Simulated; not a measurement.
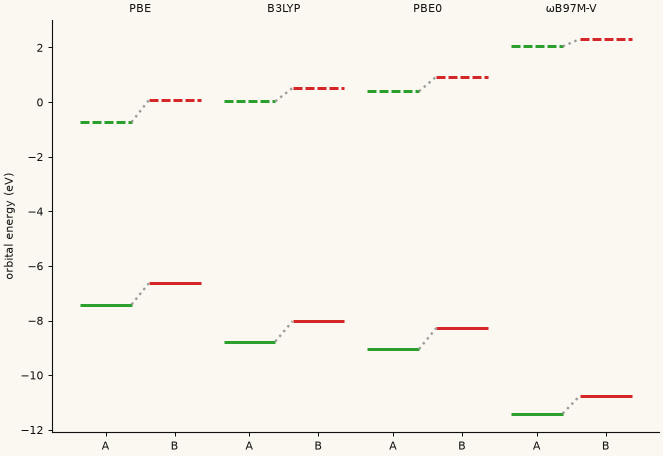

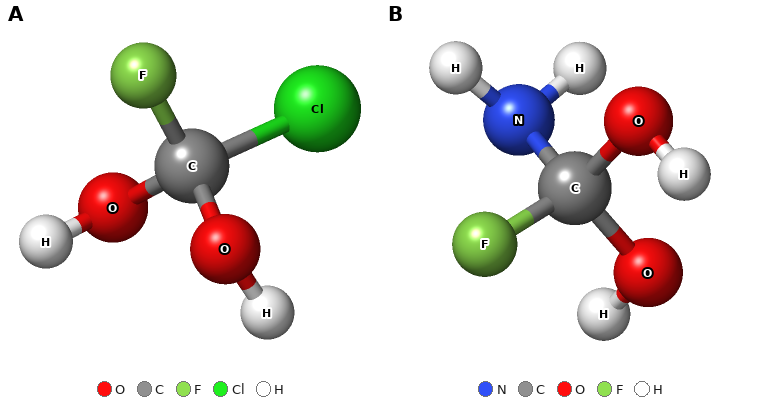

One change: A, CH₂ClFO₂ (SMILES OC(O)(F)Cl), becomes B, CH₄FNO₂ (SMILES NC(O)(O)F). Cl on C is replaced by NH₂. HOMO (solid) and LUMO (dashed) computed in def2-TZVPP at PBE0-D4/def2-TZVP geometries, both minima by their frequencies, gas phase. Empty levels above zero depend strongly on the basis.

### What does the change do to HOMO and LUMO?

PBE: the HOMO rises by 0.78 eV, the LUMO rises by 0.80 eV, and the separation goes from 6.68 to 6.71 eV. B3LYP: the HOMO rises by 0.75 eV, the LUMO rises by 0.49 eV, and the separation goes from 8.80 to 8.54 eV. PBE0: the HOMO rises by 0.77 eV, the LUMO rises by 0.54 eV, and the separation goes from 9.44 to 9.21 eV. ωB97M-V: the HOMO rises by 0.66 eV, the LUMO rises by 0.27 eV, and the separation goes from 13.45 to 13.06 eV.

### Do the functionals agree on the effect?

They agree on the direction for both levels; the HOMO shift lies between 0.66 and 0.78 eV and the LUMO shift between 0.27 and 0.80 eV, while the separations themselves differ by up to 6.8 eV between functionals.
